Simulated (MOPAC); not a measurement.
**TaN₂H₄SCl (charge +1): single-point calculation**

TaN₂H₄SCl, charge +1, multiplicity 2, computed with PM6, unrestricted (MOPAC 23.2.5).

The geometry was optimised with PM6.

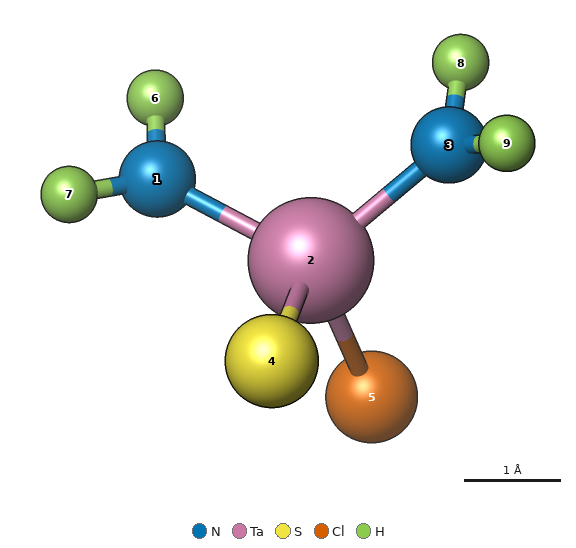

Figure 1. The input geometry (ball-and-stick view, seen at a tilt; atoms are numbered from 1 in the order of the input). Sticks mark near contacts. Bond lengths as drawn: Cl–Ta 2.31 Å, H–N 1.01 to 1.02 Å, N–Ta 1.90 Å and S–Ta 2.25 Å.

## Summary

| quantity | value |
| --- | --- |
| outcome | converged |
| total energy | −35.571571 hartree |
| dispersion energy | 0.000000 hartree |
| heat of formation | 121.99 kcal/mol |
| basis functions | 39 |
| ⟨S²⟩ | 0.787 |
| hardware | 1 thread of Arm Neoverse N1, 16 GiB of memory available, shared host |
| peak memory | 0.074 GiB |

## Remarks

MOPAC's energies along a path are heats of formation.

## The input (input.mop)
```
DISP 1SCF CHARGE=1 PM6 AUX(PRECISION=6) T=10M THREADS=1
ClH4N2STa

N     -0.912899 +1    -0.509201 +1    -1.277096 +1
Ta     0.551649 +1     0.095390 +1    -0.233073 +1
N      0.096252 +1     0.455332 +1     1.573468 +1
S      2.126991 +1    -1.507028 +1    -0.248810 +1
Cl     1.250972 +1     2.097864 +1    -1.158379 +1
H     -1.873014 +1    -0.222589 +1    -1.116559 +1
H     -0.898232 +1    -1.319201 +1    -1.891645 +1
H     -0.816915 +1     0.786779 +1     1.866760 +1
H      0.615289 +1     0.127581 +1     2.384105 +1
```

Run as:
```bash
mopac input.mop
```

## The program's output
```
MOPAC v23.2.5
PM6 CALCULATION RESULTS

 *  PM6        - The PM6 Hamiltonian to be used
 *
 *
 *
 *                 CHARGE ON SYSTEM = +1
 *
 *
 *
 *  1SCF       - DO 1 SCF AND THEN STOP
 *  THREADS=1  - MULTI-THREADING NOT USED
 *  AUX        - OUTPUT AUXILIARY INFORMATION
 *  DISP       - PRINT DISPERSION AND HYDROGEN BOND ENERGIES
DISP 1SCF CHARGE=1 PM6 AUX(PRECISION=6) T=10M THREADS=1
 ClH4N2STa

   ATOM   CHEMICAL          X               Y               Z
  NUMBER   SYMBOL      (ANGSTROMS)     (ANGSTROMS)     (ANGSTROMS)

     1       N         -0.91289900  *  -0.50920100  *  -1.27709600  *
     2      Ta          0.55164900  *   0.09539000  *  -0.23307300  *
     3       N          0.09625200  *   0.45533200  *   1.57346800  *
     4       S          2.12699100  *  -1.50702800  *  -0.24881000  *
     5      Cl          1.25097200  *   2.09786400  *  -1.15837900  *
     6       H         -1.87301400  *  -0.22258900  *  -1.11655900  *
     7       H         -0.89823200  *  -1.31920100  *  -1.89164500  *
     8       H         -0.81691500  *   0.78677900  *   1.86676000  *
     9       H          0.61528900  *   0.12758100  *   2.38410500  *

          CARTESIAN COORDINATES

    NO.       ATOM           X           Y           Z

     1         N         -0.9129     -0.5092     -1.2771
     2        Ta          0.5516      0.0954     -0.2331
     3         N          0.0963      0.4553      1.5735
     4         S          2.1270     -1.5070     -0.2488
     5        Cl          1.2510      2.0979     -1.1584
     6         H         -1.8730     -0.2226     -1.1166
     7         H         -0.8982     -1.3192     -1.8916
     8         H         -0.8169      0.7868      1.8668
     9         H          0.6153      0.1276      2.3841

           Empirical Formula: H4 N2 Ta S Cl  =     9 atoms

      MOLECULAR POINT GROUP   :   Cs

          UHF CALCULATION, NO. OF ALPHA ELECTRONS =   16
                           NO. OF BETA  ELECTRONS =   15

 -------------------------------------------------------------------------------
 DISP 1SCF CHARGE=1 PM6 AUX(PRECISION=6) T=10M THREADS=1
 ClH4N2STa

     1SCF WAS SPECIFIED, SO BFGS WAS NOT USED
     SCF FIELD WAS ACHIEVED

                              PM6 CALCULATION

          FINAL HEAT OF FORMATION =        121.98732 KCAL/MOL =     510.39493 KJ/MOL

          TOTAL ENERGY            =     -22321.49804 KCAL/MOL = ELECTRONIC ENERGY + CORE-CORE REPULSION
          ENERGY OF ATOMS         =      22443.48535 KCAL/MOL
                              SUM =        121.98732 KCAL/MOL
          DISPERSION ENERGY       =          0.00000 KCAL/MOL
                              SUM =        121.98732 KCAL/MOL = FINAL HEAT OF FORMATION

          TOTAL ENERGY            =       -967.95177 EV
          ELECTRONIC ENERGY       =      -2968.32890 EV
          CORE-CORE REPULSION     =       2000.37713 EV
          COSMO AREA              =        148.17 SQUARE ANGSTROMS
          COSMO VOLUME            =        143.09 CUBIC ANGSTROMS

          IONIZATION POTENTIAL    =         12.554595 EV
          ALPHA SOMO LUMO (EV)    =        -12.881 -4.461
          BETA  SOMO LUMO (EV)    =        -12.555 -6.635
          NO. OF ALPHA ELECTRONS  =         16
          NO. OF BETA  ELECTRONS  =         15
          MOLECULAR WEIGHT        =        280.5059         POINT GROUP:  Cs

          MOLECULAR DIMENSIONS (Angstroms)

            Atom       Atom       Distance
            H     9    H     7     4.76088
            S     4    H     6     3.95539
            H     7   Cl     5     3.33420

          SCF CALCULATIONS        =          1

          WALL-CLOCK TIME         =      0.062 SECONDS
          COMPUTATION TIME        =      0.056 SECONDS

   ATOM   CHEMICAL          X               Y               Z
  NUMBER   SYMBOL      (ANGSTROMS)     (ANGSTROMS)     (ANGSTROMS)

     1       N         -0.91289900  *  -0.50920100  *  -1.27709600  *
     2      Ta          0.55164900  *   0.09539000  *  -0.23307300  *
     3       N          0.09625200  *   0.45533200  *   1.57346800  *
     4       S          2.12699100  *  -1.50702800  *  -0.24881000  *
     5      Cl          1.25097200  *   2.09786400  *  -1.15837900  *
     6       H         -1.87301400  *  -0.22258900  *  -1.11655900  *
     7       H         -0.89823200  *  -1.31920100  *  -1.89164500  *
     8       H         -0.81691500  *   0.78677900  *   1.86676000  *
     9       H          0.61528900  *   0.12758100  *   2.38410500  *

                             CARTESIAN COORDINATES

   1    N       -0.912899000    -0.509201000    -1.277096000
   2   Ta        0.551649000     0.095390000    -0.233073000
   3    N        0.096252000     0.455332000     1.573468000
   4    S        2.126991000    -1.507028000    -0.248810000
   5   Cl        1.250972000     2.097864000    -1.158379000
   6    H       -1.873014000    -0.222589000    -1.116559000
   7    H       -0.898232000    -1.319201000    -1.891645000
   8    H       -0.816915000     0.786779000     1.866760000
   9    H        0.615289000     0.127581000     2.384105000

           Empirical Formula: H4 N2 Ta S Cl  =     9 atoms

      MOLECULAR POINT GROUP   :   Cs

          ALPHA EIGENVALUES
 -34.60716 -33.98895 -31.84910 -28.38088 -21.91652 -21.43194 -18.55196 -17.53232
 -16.70432 -16.32442 -16.00713 -14.17696 -13.85598 -13.20584 -13.15797 -12.88087
  -4.46098  -3.21022  -3.15185  -3.03171  -2.83751  -2.77114  -1.34631  -1.04414
  -0.70340  -0.52434  -0.42602   1.92783   1.95940   2.84338   2.97282  41.58388
  41.64669  41.74407  87.14589  87.14689  87.37689  87.40659  87.47497

           BETA EIGENVALUES
 -34.40055 -33.68519 -28.54889 -27.39501 -21.82560 -21.29774 -18.32373 -17.43876
 -16.59146 -15.89613 -15.88753 -13.68424 -13.00094 -12.98367 -12.55459  -6.63515
  -4.34429  -3.71653  -3.13834  -3.04663  -2.79585  -2.77863  -1.64421  -0.80839
  -0.64042  -0.44716  -0.37554   2.00028   2.02499   2.95703   3.04133  41.35198
  41.50187  41.55957  87.12838  87.12975  87.34858  87.38285  87.44673

              NET ATOMIC CHARGES AND DIPOLE CONTRIBUTIONS

  ATOM NO.   TYPE          CHARGE      No. of ELECS.   s-Pop       p-Pop       d-Pop
    1          N          -0.365742        5.3657     1.47448     3.89126
    2         Ta           1.015250        3.9847     0.83454     0.00775     3.14246
    3          N          -0.365758        5.3658     1.47450     3.89126
    4          S           0.014339        5.9857     1.93854     3.94672     0.10040
    5         Cl          -0.225920        7.2259     1.98667     5.23648     0.00278
    6          H           0.228219        0.7718     0.77178
    7          H           0.235704        0.7643     0.76430
    8          H           0.228211        0.7718     0.77179
    9          H           0.235696        0.7643     0.76430
 DIPOLE           X         Y         Z       TOTAL
 POINT-CHG.    -3.744    -3.269     2.432     5.534
 HYBRID         0.120    -0.729     0.204     0.767
 SUM           -3.625    -3.998     2.636     6.006

          ATOMIC ORBITAL ELECTRON POPULATIONS

     Atom    s        px        py        pz      x^2-y^2     xz        z^2       yz        xy
    1  N   1.47448   1.19593   1.28440   1.41093
    2 Ta   0.83454   0.00258   0.00212   0.00305   0.61824   0.59209   0.61678   0.65830   0.65704
    3  N   1.47450   1.19909   1.47508   1.21709
    4  S   1.93854   1.45572   1.39174   1.09926   0.04597   0.01039   0.01065   0.00716   0.02623
    5 Cl   1.98667   1.80142   1.63026   1.80480   0.00060   0.00028   0.00049   0.00069   0.00072
    6  H   0.77178
    7  H   0.76430
    8  H   0.77179
    9  H   0.76430

                    (SZ)    =    0.500000
                    (S**2)  =    0.786558

          ATOMIC ORBITAL SPIN POPULATIONS

    Atom   Total    s     px     py     pz   x^2-y^2  xz     z^2    yz     xy
         Atomic
    1  N  0.1197  0.017  0.019  0.062  0.021
    2 Ta -0.1489 -0.029 -0.000 -0.000  0.000 -0.025 -0.020 -0.019 -0.036 -0.021
    3  N  0.1198  0.017  0.017  0.063  0.022
    4  S  0.9536  0.012  0.138  0.137  0.713 -0.031 -0.004 -0.002 -0.003 -0.005
    5 Cl -0.0258 -0.000 -0.010 -0.009 -0.006 -0.000 -0.000 -0.000 -0.000 -0.000
    6  H -0.0079 -0.008
    7  H -0.0013 -0.001
    8  H -0.0079 -0.008
    9  H -0.0013 -0.001

 *                    *
 * JOB ENDED NORMALLY *
 *                    *

 TOTAL JOB TIME:             0.07 SECONDS

 == MOPAC DONE ==
```
